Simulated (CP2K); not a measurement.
# GFN2-xTB run of HNO3 (peroxynitrous acid)

Aim: the vertical ionisation energy of HNO3 (peroxynitrous acid) at GFN2-xTB, from 2 runs. 

The results are computed with CP2K 2026.2.

5 further runs of the same task are left out: 5 that didn't finish.

## 1. Starting point

The species is HNO3 (5 atoms), meant as a singlet with charge 0. As SMILES, `O=NOO`. The coordinates come from a PBE0-D4/def2-TZVP relaxation. This is one conformer, not always the lowest.

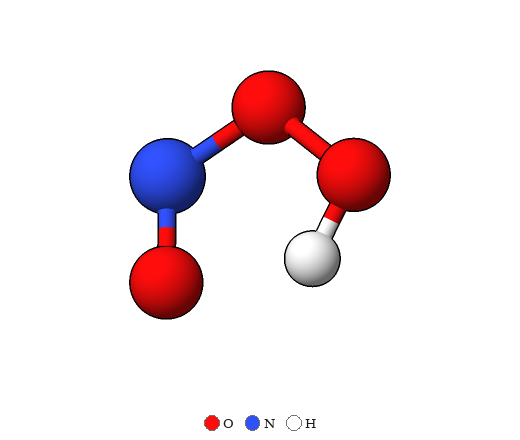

The structure, seen from a chosen angle (oxygen red, nitrogen blue, hydrogen white).

## 2. The energy at GFN2-xTB

Input file job.inp:

```
&GLOBAL
  PROJECT job
  RUN_TYPE ENERGY
  PRINT_LEVEL MEDIUM
&END GLOBAL

&FORCE_EVAL
  METHOD QUICKSTEP
  &DFT
    CHARGE 0
    MULTIPLICITY 1
    &QS
      METHOD XTB
      EPS_DEFAULT 1.0E-10
      &XTB
        GFN_TYPE TBLITE
        &TBLITE
          METHOD GFN2
        &END TBLITE
        CHECK_ATOMIC_CHARGES F
      &END XTB
    &END QS
    &POISSON
      PERIODIC NONE
      POISSON_SOLVER ANALYTIC
    &END POISSON
    &SCF
      SCF_GUESS ATOMIC
      EPS_SCF 1.0E-06
      MAX_SCF 150
      ADDED_MOS 8
      &DIAGONALIZATION
        ALGORITHM STANDARD
      &END DIAGONALIZATION
      &MIXING
        METHOD DIRECT_P_MIXING
        ALPHA 0.4
      &END MIXING
      &SMEAR ON
        METHOD FERMI_DIRAC
        ELECTRONIC_TEMPERATURE [K] 300
      &END SMEAR
    &END SCF
    &PRINT
      &MOMENTS
        PERIODIC F
        REFERENCE COM
        MAX_MOMENT 1
      &END MOMENTS
      &MO ON
        ENERGIES T
        OCCUPATION_NUMBERS T
        NDIGITS 6
        &EACH
          QS_SCF 0
        &END EACH
        ADD_LAST NUMERIC
      &END MO
      &HIRSHFELD OFF
      &END HIRSHFELD
    &END PRINT
  &END DFT
  &SUBSYS
    &CELL
      ABC [angstrom] 9.9 9.7 9.7
      PERIODIC NONE
    &END CELL
    &COORD
      O      0.136350    -0.835310     0.979060
      N     -0.871770    -0.628300     0.400790
      O     -0.775090     0.288530    -0.589000
      O      0.508600     0.826880    -0.747550
      H      1.001920     0.348200    -0.043280
    &END COORD
    &TOPOLOGY
      &CENTER_COORDINATES
      &END CENTER_COORDINATES
    &END TOPOLOGY
  &END SUBSYS
&END FORCE_EVAL
```

The run is started by

```sh
OMP_NUM_THREADS=1 cp2k.psmp job.inp > job.out
```

Log:

```text
CP2K| version string:                                       CP2K version 2026.2
 CP2K| Input file name                                                   job.inp

 GLOBAL| Basis set file name                                           BASIS_SET
 GLOBAL| Potential file name                                           POTENTIAL
 GLOBAL| Coordinate file name                                      __STD_INPUT__
 GLOBAL| Method name                                                        CP2K
 GLOBAL| Project name                                                        job
 GLOBAL| Run type                                                         ENERGY
 GLOBAL| FFT library                                                       FFTW3
 GLOBAL| Diagonalization library                                       ScaLAPACK
 GLOBAL| Global print level                                               MEDIUM
 GLOBAL| Total number of message passing processes                             1
 GLOBAL| Number of threads for this process                                    1
 GLOBAL| CPU model name                                                  UNKNOWN

 CELL| Volume [angstrom^3]:                                           931.491000
 CELL| Vector a [angstrom]:       9.900     0.000     0.000   |a| =     9.900000
 CELL| Vector b [angstrom]:       0.000     9.700     0.000   |b| =     9.700000
 CELL| Vector c [angstrom]:       0.000     0.000     9.700   |c| =     9.700000
 CELL| Angle (b,c), alpha [degree]:                                    90.000000
 CELL| Angle (a,c), beta  [degree]:                                    90.000000
 CELL| Angle (a,b), gamma [degree]:                                    90.000000
 CELL| Numerically orthorhombic:                                             YES
 CELL| Periodicity                                                          NONE

 GENERATE|  Preliminary Number of Bonds generated:                             0
 GENERATE|  Achieved consistency in connectivity generation.

                  #####   #####        #     #   #     #       #
                 #     # #     #      #    ##### #     #   # #####  ####
                 #     # #           #       #   ###   #       #   #    #
                 #     #  #####     #        #   #  #  #   #   #   ######
                 #   # #       #   #         #   #   # #   #   #   #
                 #    #  #     #  #          #   #  #  # # #   #    #   #
                  #### #  #####  #           #   ###   ##  #   #     ###

                                   GFN2-xTB
                                 Version 0.0
                            Johann V. Pototschnig

 xTB| Parameter file                                             xTB1_parameters
 xTB| Basis expansion STO-NG                                                   6
 xTB| Basis expansion STO-NG for Hydrogen                                      4
 xTB| Repulsive pair potential accuracy                               0.1000E-09
 xTB| Repulsive enhancement factor                                      0.000000
 xTB| Halogen interaction potential                                            T
 xTB| Halogen interaction potential cutoff radius                         20.000
 xTB| Nonbonded interactions                                                   F
 xTB| vdW potential type:                                              DFTD3(BJ)
 xTB| D3 Dispersion: Parameter                                         dftd3.dat
 xTB| Huckel constants ks kp kd                        1.850     2.250     2.000
 xTB| Huckel constants ksp k2sh                                  2.080     2.850
 xTB| Mataga-Nishimoto exponent                                            2.000
 xTB| Repulsion potential exponent                                         1.500
 xTB| Coordination number scaling kcn(s) kcn(p) kc     0.006    -0.003    -0.005
 xTB| Electronegativity scaling                                           -0.007
 xTB| Halogen potential scaling kxr kx2                          1.300     0.440
 xTB| SCC mixer:                                                       AUTO
 xTB| tblite accuracy:                                                 1.000E+00
 xTB| tblite SCC mixer damping:                                            0.400
 xTB| tblite SCC mixer iterations:                                           250
 xTB| tblite SCC mixer memory:                                               250
 xTB| tblite SCC mixer solver:                                         GVD
 xTB| tblite SCC mixer omega0:                                         1.000E-02
 xTB| tblite SCC mixer min weight:                                     1.000E+00
 xTB| tblite SCC mixer max weight:                                     1.000E+05
 xTB| tblite SCC mixer weight factor:                                  1.000E-02

 ATOMIC KIND INFORMATION

  1. Atomic kind: O                                     Number of atoms:       3

     Orbital Basis Set                                                 O _STO-4G

       Number of orbital shell sets:                                           2
       Number of orbital shells:                                               2
       Number of primitive Cartesian functions:                                8
       Number of Cartesian basis functions:                                    4
       Number of spherical basis functions:                                    4
       Norm type:                                                              3

     AE Potential information for                                         Oxygen
       Gaussian exponent of the core charge distribution:               3.753049
       Electronic configuration (s p d ...):                       2   4   0   0

  2. Atomic kind: N                                     Number of atoms:       1

     Orbital Basis Set                                                 N _STO-4G

       Number of orbital shell sets:                                           2
       Number of orbital shells:                                               2
       Number of primitive Cartesian functions:                                8
       Number of Cartesian basis functions:                                    4
       Number of spherical basis functions:                                    4
       Norm type:                                                              3

     AE Potential information for                                       Nitrogen
       Gaussian exponent of the core charge distribution:               3.555556
       Electronic configuration (s p d ...):                       2   3   0   0

  3. Atomic kind: H                                     Number of atoms:       1

     Orbital Basis Set                                                 H _STO-3G

       Number of orbital shell sets:                                           1
       Number of orbital shells:                                               1
       Number of primitive Cartesian functions:                                3
       Number of Cartesian basis functions:                                    1
       Number of spherical basis functions:                                    1
       Norm type:                                                              3

     AE Potential information for                                       Hydrogen
       Gaussian exponent of the core charge distribution:              12.500000
       Electronic configuration (s p d ...):                       1   0   0   0

 MOLECULE KIND INFORMATION

 All atoms are their own molecule, skipping detailed information

 TOTAL NUMBERS AND MAXIMUM NUMBERS

  Total number of            - Atomic kinds:                                   3
                             - Atoms:                                          5
                             - Shell sets:                                     9
                             - Shells:                                         9
                             - Primitive Cartesian functions:                 35
                             - Cartesian basis functions:                     17
                             - Spherical basis functions:                     17

  Maximum angular momentum of the orbital basis functions:                     1

 MODULE QUICKSTEP: ATOMIC COORDINATES IN ANGSTROM

   Atom Kind Element         X             Y             Z       Z(eff)     Mass
      1    1 O     8      5.021275      4.018905      5.713305   6.0000  15.9994
      2    2 N     7      4.013155      4.225915      5.135035   5.0000  14.0067
      3    1 O     8      4.109835      5.142745      4.145245   6.0000  15.9994
      4    1 O     8      5.393525      5.681095      3.986695   6.0000  15.9994
      5    3 H     1      5.886845      5.202415      4.690965   1.0000   1.0079

 SCF PARAMETERS         Density guess:                                    ATOMIC
                        --------------------------------------------------------
                        max_scf:                                             150
                        max_scf_history:                                       0
                        max_diis:                                              4
                        --------------------------------------------------------
                        eps_scf:                                        1.00E-06
                        eps_scf_history:                                0.00E+00
                        eps_diis:                                       1.00E-01
                        eps_eigval:                                     1.00E-05
                        --------------------------------------------------------
                        level_shift [a.u.]:                             0.000000
                        added MOs                                         5    0
                        --------------------------------------------------------
                        Mixing method:                           DIRECT_P_MIXING
                        --------------------------------------------------------
                        Smear method:                                FERMI_DIRAC
                        Electronic temperature [K]:                        300.0
                        Electronic temperature [a.u.]:                  9.50E-04
                        Accuracy threshold:                             1.00E-10
                        --------------------------------------------------------
                        No outer SCF

 PW_GRID| Information for grid number                                          1
 PW_GRID| Cutoff [a.u.]                                                      1.0
 PW_GRID| spherical cutoff:                                                   NO
 PW_GRID|   Bounds   1             -4       4                Points:           9
 PW_GRID|   Bounds   2             -4       4                Points:           9
 PW_GRID|   Bounds   3             -4       4                Points:           9
 PW_GRID| Volume element (a.u.^3)   8.623         Volume (a.u.^3)      6286.0129
 PW_GRID| Grid span                                                    FULLSPACE

 POISSON| Solver                                                        ANALYTIC
 POISSON| Periodicity                                                       NONE

 Extrapolation method: initial_guess

 Number of electrons:                                                         24
 Number of occupied orbitals:                                                 12
 Number of molecular orbitals:                                                17

 Number of orbital functions:                                                 17
 Number of independent orbital functions:                                     17

 SCF WAVEFUNCTION OPTIMIZATION

  Step     Update method      Time    Convergence         Total energy    Change
  ------------------------------------------------------------------------------
     1 TBLite/Diag 0.40E+00    0.0     0.56057510       -15.2144004196 -1.52E+01
     2 TBLite/Diag 0.40E+00    0.0     0.43473299       -15.4125758004 -1.98E-01
     3 TBLite/Diag 0.40E+00    0.0     0.11487887       -15.4280169397 -1.54E-02
     4 TBLite/Diag 0.40E+00    0.0     0.01246182       -15.4283090679 -2.92E-04
     5 TBLite/Diag 0.40E+00    0.0     0.00279719       -15.4283158705 -6.80E-06
     6 TBLite/Diag 0.40E+00    0.0     0.00201899       -15.4283173361 -1.47E-06
     7 TBLite/Diag 0.40E+00    0.0     0.00052921       -15.4283180580 -7.22E-07
     8 TBLite/Diag 0.40E+00    0.0     0.00019521       -15.4283181352 -7.72E-08
     9 TBLite/Diag 0.40E+00    0.0     0.00012381       -15.4283181467 -1.15E-08
    10 TBLite/Diag 0.40E+00    0.0     0.00004455       -15.4283181486 -1.96E-09
    11 TBLite/Diag 0.40E+00    0.0     0.00001959       -15.4283181491 -4.81E-10
    12 TBLite/Diag 0.40E+00    0.0     0.00000094       -15.4283181491  1.01E-12

  *** SCF run converged in    12 steps ***

  Core Hamiltonian energy:                                    -15.49955350750640
  Repulsive potential energy:                                   0.04280133415734
  Electrostatic energy:                                         0.02994509420669
  Self-consistent dispersion energy:                           -0.00151109441588
  Non-self consistent dispersion energy:                        0.00000002444218
  Correction for halogen bonding:                               0.00000000000000
  Electronic entropic energy:                                  -0.00000000000000
  Fermi energy:                                                -0.38944447640041

  Total energy:                                               -15.42831814911607
  Total energy (extrapolated to T->0):                        -15.42831814911607

 MULLIKEN POPULATION ANALYSIS

  # Atom   Element   Kind        Atomic population                    Net charge
       1     O          1                 6.250912                     -0.250912
       3     O          1                 6.061239                     -0.061239
       4     O          1                 6.277914                     -0.277914
       2     N          2                 4.762218                      0.237782
       5     H          3                 0.647717                      0.352283
 # Total charge                          24.000000                     -0.000000

 TB_DIPOLE| Dipole type                                             non-periodic
 TB_DIPOLE| Ref. Point [Bohr]       8.83282213       9.05413805       8.94194294
 TB_DIPOLE| Moment [a.u.]           0.03321115      -0.12210403       0.14781401
 TB_DIPOLE| Moment [Debye]          0.08441432      -0.31035746       0.37570570
 TB_DIPOLE| Derivative [a.u.]       0.00000000       0.00000000       0.00000000

 MO| EIGENVALUES AND OCCUPATION NUMBERS
 MO|
 MO|  Index      Eigenvalue [a.u.]        Eigenvalue [eV]             Occupation
 MO|      1              -0.832953             -22.665815               2.000000
 MO|      2              -0.796484             -21.673429               2.000000
 MO|      3              -0.767951             -20.897005               2.000000
 MO|      4              -0.710929             -19.345357               2.000000
 MO|      5              -0.673571             -18.328789               2.000000
 MO|      6              -0.670356             -18.241305               2.000000
 MO|      7              -0.647493             -17.619170               2.000000
 MO|      8              -0.588891             -16.024546               2.000000
 MO|      9              -0.575908             -15.671248               2.000000
 MO|     10              -0.558672             -15.202227               2.000000
 MO|     11              -0.488712             -13.298535               2.000000
 MO|     12              -0.458705             -12.481990               2.000000
 MO|     13              -0.356518              -9.701360               0.000000
 MO|     14              -0.188208              -5.121406               0.000000
 MO|     15              -0.017385              -0.473073               0.000000
 MO|     16               0.119030               3.238971               0.000000
 MO|     17               0.346962               9.441323               0.000000
 MO| Sum:                                                              24.000000
 MO| E(Fermi):           -0.389444 a.u.        -10.597323 eV
 MO| Band gap:            0.102186 a.u.          2.780630 eV

 ENERGY| Total FORCE_EVAL ( QS ) energy [hartree]            -15.428318149116068

 MEMORY| Estimated peak process memory [MiB]                                 139

 -------------------------------------------------------------------------------
 ----                             MULTIGRID INFO                            ----
 -------------------------------------------------------------------------------
 total grid count     :           380              cutoff [a.u.]            1.00

 -------------------------------------------------------------------------------
 -                                                                             -
 -                                T I M I N G                                  -
 -                                                                             -
 -------------------------------------------------------------------------------
 SUBROUTINE                       CALLS  ASD         SELF TIME        TOTAL TIME
                                MAXIMUM       AVERAGE  MAXIMUM  AVERAGE  MAXIMUM
 CP2K                                 1  1.0    0.002    0.002    0.019    0.019
 qs_energies                          1  2.0    0.000    0.000    0.014    0.014
 scf_env_do_scf                       1  3.0    0.000    0.000    0.012    0.012
 scf_env_do_scf_inner_loop           12  4.0    0.001    0.001    0.012    0.012
 qs_scf_new_mos                      12  5.0    0.000    0.000    0.009    0.009
 calculate_dm_sparse                 13  6.0    0.000    0.000    0.005    0.005
 cp_dbcsr_plus_fm_fm_t               13  7.0    0.000    0.000    0.005    0.005
 dbcsr_multiply_generic              13  8.0    0.000    0.000    0.004    0.004
 qs_init_subsys                       1  2.0    0.001    0.001    0.002    0.002
 make_m2s                            26  9.0    0.000    0.000    0.002    0.002
 copy_dbcsr_to_fm                    25  6.4    0.000    0.000    0.002    0.002
 dbcsr_complete_redistribute         51  8.2    0.001    0.001    0.002    0.002
 qs_diis_b_step                      11  6.0    0.000    0.000    0.002    0.002
 qs_ks_update_qs_env                 12  5.0    0.000    0.000    0.001    0.001
 rebuild_ks_matrix                   12  6.0    0.000    0.000    0.001    0.001
 -------------------------------------------------------------------------------

 -------------------------------------------------------------------------------
```

Run time: 0.2 s. Hardware: 1 thread of Arm Neoverse V2, shared host.

(Continued in part 2 of 2.)
